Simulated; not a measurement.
## Molecular dynamics, with input and output: SiH4Cl (part 1 of 5)

SiH4Cl, multiplicity 2, computed with UKS BHLYP-D4/def2-mTZVP.

It belongs to a series of runs on one base structure; here: dynamics from the highest image of the converged band. Figures and captions count atoms from 1; the log counts them from 0 in places.

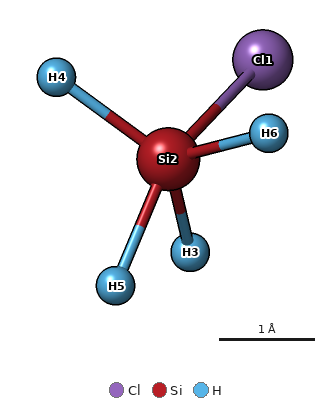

**Figure 1.** The starting structure (ball-and-stick view, seen at an oblique angle; atoms are numbered from 1 in the order of the input). Bond lengths as drawn: Cl–Si 2.28 Å and H–Si 1.46 to 1.58 Å.

Input:
```yaml
crystal:
  periodic: [false, false, false]
  atoms:
    - { symbol: Cl, position_ang: [0.248001, -1.579597, -1.315447] }
    - { symbol: Si, position_ang: [0.128383, 0.18625, 0.125673] }
    - { symbol: H, position_ang: [-1.289097, -0.468195, -0.137634] }
    - { symbol: H, position_ang: [0.67994, 1.185979, -0.78654] }
    - { symbol: H, position_ang: [-0.81282, 1.030096, 0.987118] }
    - { symbol: H, position_ang: [1.045594, -0.354533, 1.12683] }
magnetization:
  spin_polarized: true
  initial_magnetization: 1
basis:
  gaussian: { orbitals: def2-mTZVP }
hamiltonian:
  xc: { name: BHLYP }
  dispersion: d4
md:
  timestep: 0.5
  n_steps: 200
  ensemble: nve
  temperature: 100.0
  initial_velocities: maxwell_boltzmann
  seed: 8058
```

Run as:
```bash
dft run input.yaml --threads 2 --pin off --max-ram 3072MiB --backend cpu --events-out ev --progress --plain --runs-dir out
```

What the program printed:
```
Engine: dft, x86_64-unknown-linux-gnu
Functional definition: BHLYP
  parameter a = 0.5
  exchange = (1 - a)*b88_x + a*exact_x
  correlation = lyp_c
563 factors; integrals over basis functions are off by at most 6.0e-4 eV
mean field evaluation 1: about -20462.8493 eV, gradient 6.8e0 eV
mean field evaluation 2: about -20463.0926 eV, gradient 4.7e0 eV
mean field evaluation 4: about -20463.2200 eV, gradient 3.3e-1 eV
mean field evaluation 8: about -20463.2232 eV, gradient 1.8e-2 eV
mean field evaluation 16: about -20463.2232 eV, gradient 4.3e-5 eV
mean field -20463.22316732 eV, -752.0095809281 hartree, gradient 4.3e-5 eV, S^2 0.765218; 0 other end points of the search recorded, 0 dependent functions left out
the calculation of the forces begins
reference -20463.22332747 eV, -752.0095868134 hartree; 18, 17 occupied and 38, 39 virtual orbitals, 563 factors
md step     0: t =     0.00 fs  T =   100.0 K  F+E_penalty+E_count = -20463.33760461 eV  E_kin = 0.051704 eV  conserved = -20463.28590061 eV  (28 SCF iters)
these checks for a lower state are left out or cut short: starts, cluster_reference, orbital_swaps, neighbouring_geometries, increment
563 factors; integrals over basis functions are off by at most 6.0e-4 eV
mean field -20463.22231169 eV, -752.0095494844 hartree, gradient 1.7e-5 eV, S^2 0.765269; 0 other end points of the search recorded, 0 dependent functions left out
the calculation of the forces begins
reference -20463.22247184 eV, -752.0095553698 hartree; 18, 17 occupied and 38, 39 virtual orbitals, 563 factors
md step     1: t =     0.50 fs  T =    98.3 K  F+E_penalty+E_count = -20463.33672804 eV  E_kin = 0.050836 eV  conserved = -20463.28589230 eV  (28 SCF iters)
[... from here on the SCF iterations and repeated set-up lines of each step are left out, up to the last step ...]
md step     2: t =     1.00 fs  T =    93.5 K  F+E_penalty+E_count = -20463.33421931 eV  E_kin = 0.048347 eV  conserved = -20463.28587238 eV  (28 SCF iters)
md step     3: t =     1.50 fs  T =    86.2 K  F+E_penalty+E_count = -20463.33038884 eV  E_kin = 0.044545 eV  conserved = -20463.28584390 eV  (28 SCF iters)
md step     4: t =     2.00 fs  T =    77.1 K  F+E_penalty+E_count = -20463.32568368 eV  E_kin = 0.039873 eV  conserved = -20463.28581113 eV  (28 SCF iters)
md step     5: t =     2.50 fs  T =    67.4 K  F+E_penalty+E_count = -20463.32062052 eV  E_kin = 0.034842 eV  conserved = -20463.28577863 eV  (28 SCF iters)
md step     6: t =     3.00 fs  T =    58.0 K  F+E_penalty+E_count = -20463.31571357 eV  E_kin = 0.029963 eV  conserved = -20463.28575058 eV  (27 SCF iters)
md step     7: t =     3.50 fs  T =    49.7 K  F+E_penalty+E_count = -20463.31140822 eV  E_kin = 0.025678 eV  conserved = -20463.28573013 eV  (26 SCF iters)
md step     8: t =     4.00 fs  T =    43.2 K  F+E_penalty+E_count = -20463.30803050 eV  E_kin = 0.022312 eV  conserved = -20463.28571899 eV  (28 SCF iters)
md step     9: t =     4.50 fs  T =    38.8 K  F+E_penalty+E_count = -20463.30575904 eV  E_kin = 0.020042 eV  conserved = -20463.28571738 eV  (27 SCF iters)
md step    10: t =     5.00 fs  T =    36.5 K  F+E_penalty+E_count = -20463.30462132 eV  E_kin = 0.018897 eV  conserved = -20463.28572414 eV  (27 SCF iters)
md step    11: t =     5.50 fs  T =    36.3 K  F+E_penalty+E_count = -20463.30451113 eV  E_kin = 0.018774 eV  conserved = -20463.28573728 eV  (27 SCF iters)
md step    12: t =     6.00 fs  T =    37.6 K  F+E_penalty+E_count = -20463.30522031 eV  E_kin = 0.019466 eV  conserved = -20463.28575434 eV  (27 SCF iters)
md step    13: t =     6.50 fs  T =    40.0 K  F+E_penalty+E_count = -20463.30647741 eV  E_kin = 0.020704 eV  conserved = -20463.28577312 eV  (28 SCF iters)
md step    14: t =     7.00 fs  T =    42.9 K  F+E_penalty+E_count = -20463.30798536 eV  E_kin = 0.022194 eV  conserved = -20463.28579150 eV  (28 SCF iters)
md step    15: t =     7.50 fs  T =    45.7 K  F+E_penalty+E_count = -20463.30945558 eV  E_kin = 0.023648 eV  conserved = -20463.28580785 eV  (28 SCF iters)
md step    16: t =     8.00 fs  T =    48.0 K  F+E_penalty+E_count = -20463.31063635 eV  E_kin = 0.024816 eV  conserved = -20463.28582066 eV  (28 SCF iters)
md step    17: t =     8.50 fs  T =    49.3 K  F+E_penalty+E_count = -20463.31133755 eV  E_kin = 0.025509 eV  conserved = -20463.28582865 eV  (28 SCF iters)
md step    18: t =     9.00 fs  T =    49.6 K  F+E_penalty+E_count = -20463.31145225 eV  E_kin = 0.025622 eV  conserved = -20463.28583037 eV  (28 SCF iters)
md step    19: t =     9.50 fs  T =    48.6 K  F+E_penalty+E_count = -20463.31097646 eV  E_kin = 0.025152 eV  conserved = -20463.28582491 eV  (28 SCF iters)
md step    20: t =    10.00 fs  T =    46.8 K  F+E_penalty+E_count = -20463.31002217 eV  E_kin = 0.024210 eV  conserved = -20463.28581200 eV  (29 SCF iters)
md step    21: t =    10.50 fs  T =    44.5 K  F+E_penalty+E_count = -20463.30881894 eV  E_kin = 0.023026 eV  conserved = -20463.28579253 eV  (28 SCF iters)
md step    22: t =    11.00 fs  T =    42.4 K  F+E_penalty+E_count = -20463.30769633 eV  E_kin = 0.021927 eV  conserved = -20463.28576901 eV  (28 SCF iters)
md step    23: t =    11.50 fs  T =    41.2 K  F+E_penalty+E_count = -20463.30704215 eV  E_kin = 0.021297 eV  conserved = -20463.28574552 eV  (28 SCF iters)
md step    24: t =    12.00 fs  T =    41.6 K  F+E_penalty+E_count = -20463.30723714 eV  E_kin = 0.021510 eV  conserved = -20463.28572715 eV  (28 SCF iters)
md step    25: t =    12.50 fs  T =    44.2 K  F+E_penalty+E_count = -20463.30857545 eV  E_kin = 0.022857 eV  conserved = -20463.28571883 eV  (27 SCF iters)
md step    26: t =    13.00 fs  T =    49.3 K  F+E_penalty+E_count = -20463.31118884 eV  E_kin = 0.025465 eV  conserved = -20463.28572393 eV  (27 SCF iters)
md step    27: t =    13.50 fs  T =    56.6 K  F+E_penalty+E_count = -20463.31499593 eV  E_kin = 0.029253 eV  conserved = -20463.28574304 eV  (26 SCF iters)
md step    28: t =    14.00 fs  T =    65.6 K  F+E_penalty+E_count = -20463.31969496 eV  E_kin = 0.033922 eV  conserved = -20463.28577343 eV  (27 SCF iters)
md step    29: t =    14.50 fs  T =    75.4 K  F+E_penalty+E_count = -20463.32480687 eV  E_kin = 0.038997 eV  conserved = -20463.28580960 eV  (27 SCF iters)
md step    30: t =    15.00 fs  T =    84.9 K  F+E_penalty+E_count = -20463.32976069 eV  E_kin = 0.043916 eV  conserved = -20463.28584476 eV  (27 SCF iters)
md step    31: t =    15.50 fs  T =    93.1 K  F+E_penalty+E_count = -20463.33399954 eV  E_kin = 0.048127 eV  conserved = -20463.28587242 eV  (27 SCF iters)
md step    32: t =    16.00 fs  T =    99.0 K  F+E_penalty+E_count = -20463.33708104 eV  E_kin = 0.051193 eV  conserved = -20463.28588818 eV  (27 SCF iters)
md step    33: t =    16.50 fs  T =   102.2 K  F+E_penalty+E_count = -20463.33874713 eV  E_kin = 0.052857 eV  conserved = -20463.28589026 eV  (27 SCF iters)
md step    34: t =    17.00 fs  T =   102.6 K  F+E_penalty+E_count = -20463.33895198 eV  E_kin = 0.053072 eV  conserved = -20463.28587987 eV  (27 SCF iters)
md step    35: t =    17.50 fs  T =   100.5 K  F+E_penalty+E_count = -20463.33784613 eV  E_kin = 0.051986 eV  conserved = -20463.28586014 eV  (27 SCF iters)
md step    36: t =    18.00 fs  T =    96.5 K  F+E_penalty+E_count = -20463.33572928 eV  E_kin = 0.049894 eV  conserved = -20463.28583518 eV  (27 SCF iters)
md step    37: t =    18.50 fs  T =    91.2 K  F+E_penalty+E_count = -20463.33298730 eV  E_kin = 0.047178 eV  conserved = -20463.28580898 eV  (27 SCF iters)
md step    38: t =    19.00 fs  T =    85.6 K  F+E_penalty+E_count = -20463.33002965 eV  E_kin = 0.044245 eV  conserved = -20463.28578466 eV  (27 SCF iters)
md step    39: t =    19.50 fs  T =    80.2 K  F+E_penalty+E_count = -20463.32723878 eV  E_kin = 0.041474 eV  conserved = -20463.28576451 eV  (26 SCF iters)
md step    40: t =    20.00 fs  T =    75.8 K  F+E_penalty+E_count = -20463.32493496 eV  E_kin = 0.039185 eV  conserved = -20463.28574955 eV  (27 SCF iters)
md step    41: t =    20.50 fs  T =    72.8 K  F+E_penalty+E_count = -20463.32335739 eV  E_kin = 0.037617 eV  conserved = -20463.28574016 eV  (27 SCF iters)
md step    42: t =    21.00 fs  T =    71.4 K  F+E_penalty+E_count = -20463.32265603 eV  E_kin = 0.036919 eV  conserved = -20463.28573654 eV  (29 SCF iters)
md step    43: t =    21.50 fs  T =    71.9 K  F+E_penalty+E_count = -20463.32288932 eV  E_kin = 0.037151 eV  conserved = -20463.28573853 eV  (27 SCF iters)
md step    44: t =    22.00 fs  T =    74.0 K  F+E_penalty+E_count = -20463.32402567 eV  E_kin = 0.038280 eV  conserved = -20463.28574600 eV  (27 SCF iters)
md step    45: t =    22.50 fs  T =    77.7 K  F+E_penalty+E_count = -20463.32594719 eV  E_kin = 0.040189 eV  conserved = -20463.28575848 eV  (26 SCF iters)
md step    46: t =    23.00 fs  T =    82.6 K  F+E_penalty+E_count = -20463.32845835 eV  E_kin = 0.042683 eV  conserved = -20463.28577506 eV  (27 SCF iters)
md step    47: t =    23.50 fs  T =    88.0 K  F+E_penalty+E_count = -20463.33130224 eV  E_kin = 0.045508 eV  conserved = -20463.28579396 eV  (27 SCF iters)
md step    48: t =    24.00 fs  T =    93.6 K  F+E_penalty+E_count = -20463.33418843 eV  E_kin = 0.048376 eV  conserved = -20463.28581280 eV  (28 SCF iters)
md step    49: t =    24.50 fs  T =    98.6 K  F+E_penalty+E_count = -20463.33683201 eV  E_kin = 0.051004 eV  conserved = -20463.28582850 eV  (28 SCF iters)
md step    50: t =    25.00 fs  T =   102.8 K  F+E_penalty+E_count = -20463.33900230 eV  E_kin = 0.053165 eV  conserved = -20463.28583774 eV  (28 SCF iters)
md step    51: t =    25.50 fs  T =   105.9 K  F+E_penalty+E_count = -20463.34057413 eV  E_kin = 0.054736 eV  conserved = -20463.28583769 eV  (28 SCF iters)
md step    52: t =    26.00 fs  T =   107.8 K  F+E_penalty+E_count = -20463.34157036 eV  E_kin = 0.055744 eV  conserved = -20463.28582675 eV  (28 SCF iters)
md step    53: t =    26.50 fs  T =   109.0 K  F+E_penalty+E_count = -20463.34218345 eV  E_kin = 0.056378 eV  conserved = -20463.28580563 eV  (28 SCF iters)
md step    54: t =    27.00 fs  T =   110.2 K  F+E_penalty+E_count = -20463.34276323 eV  E_kin = 0.056986 eV  conserved = -20463.28577740 eV  (28 SCF iters)
md step    55: t =    27.50 fs  T =   112.2 K  F+E_penalty+E_count = -20463.34376634 eV  E_kin = 0.058019 eV  conserved = -20463.28574743 eV  (29 SCF iters)
md step    56: t =    28.00 fs  T =   115.9 K  F+E_penalty+E_count = -20463.34567170 eV  E_kin = 0.059949 eV  conserved = -20463.28572234 eV  (28 SCF iters)
md step    57: t =    28.50 fs  T =   122.2 K  F+E_penalty+E_count = -20463.34887817 eV  E_kin = 0.063170 eV  conserved = -20463.28570824 eV  (29 SCF iters)
md step    58: t =    29.00 fs  T =   131.3 K  F+E_penalty+E_count = -20463.35361008 eV  E_kin = 0.067901 eV  conserved = -20463.28570908 eV  (28 SCF iters)
md step    59: t =    29.50 fs  T =   143.4 K  F+E_penalty+E_count = -20463.35985606 eV  E_kin = 0.074130 eV  conserved = -20463.28572562 eV  (28 SCF iters)
md step    60: t =    30.00 fs  T =   157.8 K  F+E_penalty+E_count = -20463.36735833 eV  E_kin = 0.081603 eV  conserved = -20463.28575495 eV  (28 SCF iters)
md step    61: t =    30.50 fs  T =   173.8 K  F+E_penalty+E_count = -20463.37565578 eV  E_kin = 0.089864 eV  conserved = -20463.28579176 eV  (28 SCF iters)
md step    62: t =    31.00 fs  T =   190.2 K  F+E_penalty+E_count = -20463.38416662 eV  E_kin = 0.098337 eV  conserved = -20463.28582962 eV  (28 SCF iters)
md step    63: t =    31.50 fs  T =   205.8 K  F+E_penalty+E_count = -20463.39228882 eV  E_kin = 0.106426 eV  conserved = -20463.28586253 eV  (29 SCF iters)
md step    64: t =    32.00 fs  T =   219.7 K  F+E_penalty+E_count = -20463.39949464 eV  E_kin = 0.113609 eV  conserved = -20463.28588598 eV  (28 SCF iters)
md step    65: t =    32.50 fs  T =   231.1 K  F+E_penalty+E_count = -20463.40540248 eV  E_kin = 0.119505 eV  conserved = -20463.28589751 eV  (30 SCF iters)
md step    66: t =    33.00 fs  T =   239.7 K  F+E_penalty+E_count = -20463.40981825 eV  E_kin = 0.123922 eV  conserved = -20463.28589650 eV  (30 SCF iters)
md step    67: t =    33.50 fs  T =   245.4 K  F+E_penalty+E_count = -20463.41274710 eV  E_kin = 0.126863 eV  conserved = -20463.28588388 eV  (30 SCF iters)
md step    68: t =    34.00 fs  T =   248.6 K  F+E_penalty+E_count = -20463.41438013 eV  E_kin = 0.128518 eV  conserved = -20463.28586179 eV  (30 SCF iters)
md step    69: t =    34.50 fs  T =   249.9 K  F+E_penalty+E_count = -20463.41506201 eV  E_kin = 0.129229 eV  conserved = -20463.28583293 eV  (30 SCF iters)
md step    70: t =    35.00 fs  T =   250.4 K  F+E_penalty+E_count = -20463.41524592 eV  E_kin = 0.129445 eV  conserved = -20463.28580092 eV  (30 SCF iters)
md step    71: t =    35.50 fs  T =   250.8 K  F+E_penalty+E_count = -20463.41543816 eV  E_kin = 0.129669 eV  conserved = -20463.28576930 eV  (30 SCF iters)
md step    72: t =    36.00 fs  T =   252.2 K  F+E_penalty+E_count = -20463.41613926 eV  E_kin = 0.130398 eV  conserved = -20463.28574176 eV  (29 SCF iters)
md step    73: t =    36.50 fs  T =   255.4 K  F+E_penalty+E_count = -20463.41778442 eV  E_kin = 0.132063 eV  conserved = -20463.28572186 eV  (28 SCF iters)
md step    74: t =    37.00 fs  T =   261.1 K  F+E_penalty+E_count = -20463.42068877 eV  E_kin = 0.134977 eV  conserved = -20463.28571218 eV  (29 SCF iters)
md step    75: t =    37.50 fs  T =   269.4 K  F+E_penalty+E_count = -20463.42500480 eV  E_kin = 0.139290 eV  conserved = -20463.28571452 eV  (28 SCF iters)
md step    76: t =    38.00 fs  T =   280.4 K  F+E_penalty+E_count = -20463.43069611 eV  E_kin = 0.144967 eV  conserved = -20463.28572898 eV  (28 SCF iters)
md step    77: t =    38.50 fs  T =   293.6 K  F+E_penalty+E_count = -20463.43753511 eV  E_kin = 0.151781 eV  conserved = -20463.28575421 eV  (31 SCF iters)
md step    78: t =    39.00 fs  T =   308.2 K  F+E_penalty+E_count = -20463.44512715 eV  E_kin = 0.159340 eV  conserved = -20463.28578699 eV  (31 SCF iters)
md step    79: t =    39.50 fs  T =   323.3 K  F+E_penalty+E_count = -20463.45296371 eV  E_kin = 0.167141 eV  conserved = -20463.28582237 eV  (31 SCF iters)
md step    80: t =    40.00 fs  T =   337.8 K  F+E_penalty+E_count = -20463.46050166 eV  E_kin = 0.174647 eV  conserved = -20463.28585420 eV  (31 SCF iters)
md step    81: t =    40.50 fs  T =   350.8 K  F+E_penalty+E_count = -20463.46726048 eV  E_kin = 0.181384 eV  conserved = -20463.28587603 eV  (30 SCF iters)
md step    82: t =    41.00 fs  T =   361.8 K  F+E_penalty+E_count = -20463.47292262 eV  E_kin = 0.187040 eV  conserved = -20463.28588245 eV  (28 SCF iters)
md step    83: t =    41.50 fs  T =   370.5 K  F+E_penalty+E_count = -20463.47741634 eV  E_kin = 0.191546 eV  conserved = -20463.28587044 eV  (40 SCF iters)
md step    84: t =    42.00 fs  T =   377.4 K  F+E_penalty+E_count = -20463.48095838 eV  E_kin = 0.195117 eV  conserved = -20463.28584112 eV  (30 SCF iters)
md step    85: t =    42.50 fs  T =   383.4 K  F+E_penalty+E_count = -20463.48403589 eV  E_kin = 0.198236 eV  conserved = -20463.28579948 eV  (30 SCF iters)
md step    86: t =    43.00 fs  T =   389.9 K  F+E_penalty+E_count = -20463.48732265 eV  E_kin = 0.201568 eV  conserved = -20463.28575442 eV  (30 SCF iters)
md step    87: t =    43.50 fs  T =   398.1 K  F+E_penalty+E_count = -20463.49153895 eV  E_kin = 0.205822 eV  conserved = -20463.28571659 eV  (30 SCF iters)
md step    88: t =    44.00 fs  T =   409.2 K  F+E_penalty+E_count = -20463.49728697 eV  E_kin = 0.211592 eV  conserved = -20463.28569543 eV  (31 SCF iters)
md step    89: t =    44.50 fs  T =   424.0 K  F+E_penalty+E_count = -20463.50490483 eV  E_kin = 0.219208 eV  conserved = -20463.28569636 eV  (31 SCF iters, 3 dispersion substeps)
md step    90: t =    45.00 fs  T =   442.3 K  F+E_penalty+E_count = -20463.51438101 eV  E_kin = 0.228661 eV  conserved = -20463.28571961 eV  (31 SCF iters, 3 dispersion substeps)
md step    91: t =    45.50 fs  T =   463.4 K  F+E_penalty+E_count = -20463.52535160 eV  E_kin = 0.239592 eV  conserved = -20463.28576005 eV  (31 SCF iters, 3 dispersion substeps)
md step    92: t =    46.00 fs  T =   486.2 K  F+E_penalty+E_count = -20463.53717897 eV  E_kin = 0.251370 eV  conserved = -20463.28580905 eV  (31 SCF iters, 3 dispersion substeps)
md step    93: t =    46.50 fs  T =   509.1 K  F+E_penalty+E_count = -20463.54908574 eV  E_kin = 0.263229 eV  conserved = -20463.28585696 eV  (31 SCF iters, 3 dispersion substeps)
md step    94: t =    47.00 fs  T =   530.7 K  F+E_penalty+E_count = -20463.56030600 eV  E_kin = 0.274411 eV  conserved = -20463.28589546 eV  (31 SCF iters, 3 dispersion substeps)
md step    95: t =    47.50 fs  T =   549.9 K  F+E_penalty+E_count = -20463.57021806 eV  E_kin = 0.284299 eV  conserved = -20463.28591894 eV  (31 SCF iters, 3 dispersion substeps)
md step    96: t =    48.00 fs  T =   565.7 K  F+E_penalty+E_count = -20463.57843503 eV  E_kin = 0.292510 eV  conserved = -20463.28592503 eV  (31 SCF iters, 3 dispersion substeps)
md step    97: t =    48.50 fs  T =   578.2 K  F+E_penalty+E_count = -20463.58484421 eV  E_kin = 0.298930 eV  conserved = -20463.28591459 eV  (31 SCF iters, 3 dispersion substeps)
md step    98: t =    49.00 fs  T =   587.4 K  F+E_penalty+E_count = -20463.58959794 eV  E_kin = 0.303707 eV  conserved = -20463.28589062 eV  (30 SCF iters, 3 dispersion substeps)
md step    99: t =    49.50 fs  T =   594.2 K  F+E_penalty+E_count = -20463.59306710 eV  E_kin = 0.307209 eV  conserved = -20463.28585764 eV  (31 SCF iters, 3 dispersion substeps)
md step   100: t =    50.00 fs  T =   599.5 K  F+E_penalty+E_count = -20463.59576950 eV  E_kin = 0.309949 eV  conserved = -20463.28582094 eV  (27 SCF iters, 3 dispersion substeps)
md step   101: t =    50.50 fs  T =   604.4 K  F+E_penalty+E_count = -20463.59828551 eV  E_kin = 0.312500 eV  conserved = -20463.28578587 eV  (30 SCF iters, 3 dispersion substeps)
md step   102: t =    51.00 fs  T =   610.0 K  F+E_penalty+E_count = -20463.60117187 eV  E_kin = 0.315415 eV  conserved = -20463.28575734 eV  (30 SCF iters, 3 dispersion substeps)
md step   103: t =    51.50 fs  T =   617.2 K  F+E_penalty+E_count = -20463.60488230 eV  E_kin = 0.319143 eV  conserved = -20463.28573937 eV  (32 SCF iters, 3 dispersion substeps)
md step   104: t =    52.00 fs  T =   626.6 K  F+E_penalty+E_count = -20463.60970299 eV  E_kin = 0.323968 eV  conserved = -20463.28573469 eV  (32 SCF iters, 3 dispersion substeps)
md step   105: t =    52.50 fs  T =   638.2 K  F+E_penalty+E_count = -20463.61570922 eV  E_kin = 0.329965 eV  conserved = -20463.28574436 eV  (31 SCF iters, 3 dispersion substeps)
md step   106: t =    53.00 fs  T =   651.8 K  F+E_penalty+E_count = -20463.62274929 eV  E_kin = 0.336982 eV  conserved = -20463.28576752 eV  (32 SCF iters, 3 dispersion substeps)
md step   107: t =    53.50 fs  T =   666.6 K  F+E_penalty+E_count = -20463.63046015 eV  E_kin = 0.344659 eV  conserved = -20463.28580111 eV  (31 SCF iters, 3 dispersion substeps)
md step   108: t =    54.00 fs  T =   681.7 K  F+E_penalty+E_count = -20463.63831733 eV  E_kin = 0.352477 eV  conserved = -20463.28583996 eV  (32 SCF iters, 3 dispersion substeps)
md step   109: t =    54.50 fs  T =   696.0 K  F+E_penalty+E_count = -20463.64571806 eV  E_kin = 0.359841 eV  conserved = -20463.28587739 eV  (54 SCF iters, 3 dispersion substeps)
md step   110: t =    55.00 fs  T =   708.2 K  F+E_penalty+E_count = -20463.65208979 eV  E_kin = 0.366184 eV  conserved = -20463.28590583 eV  (33 SCF iters, 3 dispersion substeps)
md step   111: t =    55.50 fs  T =   717.7 K  F+E_penalty+E_count = -20463.65701019 eV  E_kin = 0.371092 eV  conserved = -20463.28591797 eV  (33 SCF iters, 3 dispersion substeps)
md step   112: t =    56.00 fs  T =   724.1 K  F+E_penalty+E_count = -20463.66031687 eV  E_kin = 0.374408 eV  conserved = -20463.28590917 eV  (33 SCF iters, 3 dispersion substeps)
md step   113: t =    56.50 fs  T =   727.8 K  F+E_penalty+E_count = -20463.66217736 eV  E_kin = 0.376298 eV  conserved = -20463.28587894 eV  (33 SCF iters, 3 dispersion substeps)
```

The BHLYP-D4/def2-mTZVP dynamics run behind this (6 atoms in its input) needed 3.1 min (wall time) on 2 threads of Intel Xeon Platinum 8488C (Sapphire Rapids), with a peak memory of 0.16 GiB. The host was shared, so the time is rough. The program was a development build.
